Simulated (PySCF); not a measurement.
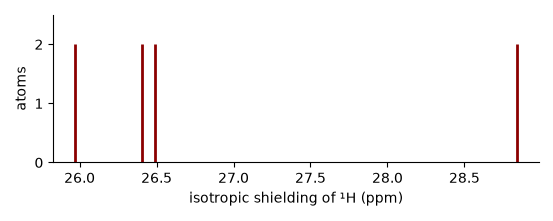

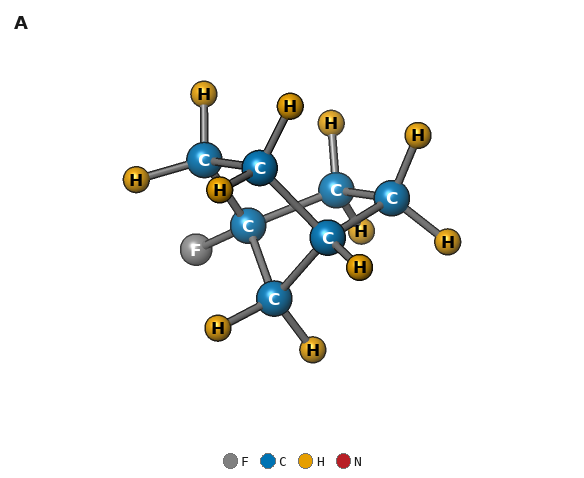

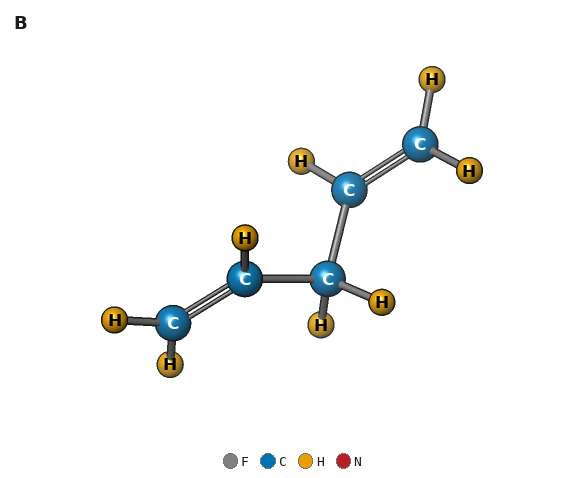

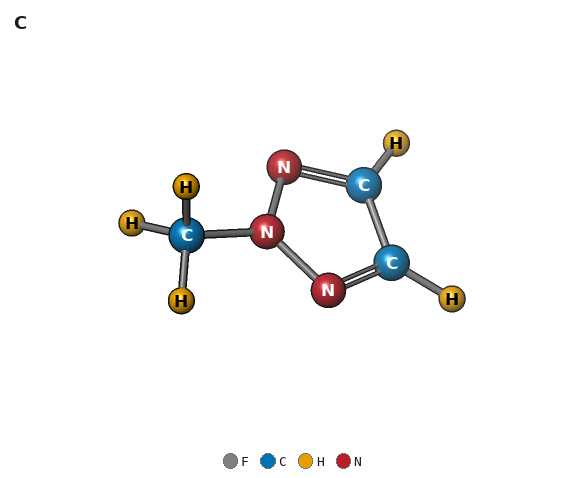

The sticks are computed shieldings of one of the molecules, for one fixed geometry (PBE0-D3(BJ)/def2-SVP) without averaging over rotations. Low shielding means a high chemical shift. Method: GIAO WP04/pcSseg-1 NMR shielding, non-relativistic, IEF-PCM chloroform (PySCF 2.14.0).

**Match the spectrum to a structure.**

B, `C=CCC=C`. Its 8 H atoms give lines at 25.97 (2 atoms), 26.41 (2 atoms), 26.49 (2 atoms), 28.84 (2 atoms) ppm.

Run times: 3 timed runs behind this (WP04/pcSseg-1 NMR shielding; inputs of 11 to 19 atoms) took 6.8 to 27 s of wall time each, on one thread of Arm Neoverse V1 or Arm Neoverse V2. The hosts were shared with other jobs, which can slow a run.
